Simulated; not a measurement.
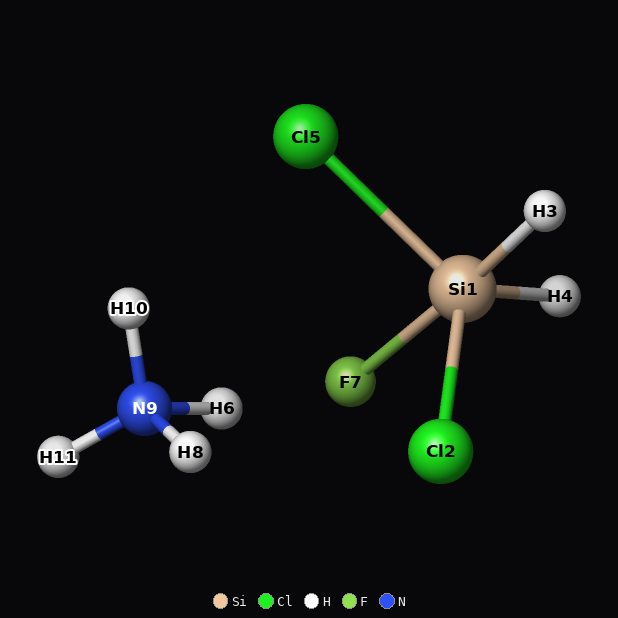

Atoms carry their numbers in the input. The geometry was computed by an optimisation with PBE0-D4/def2-TZVP.

Give the bond lengths.

```csv
bond,length (Å)
Si1–Cl2,2.167
Si1–H3,1.493
Si1–H4,1.487
Si1–Cl5,2.167
Si1–F7,1.774
H6–N9,1.078
H8–N9,1.023
N9–H10,1.023
N9–H11,1.014
```

Run time: the PBE0-D4/def2-TZVP run behind this (11 atoms in its input) needed 32 s of wall time on 8 threads of Arm Neoverse V2. The host was shared, so the time is rough. The program was a development build.
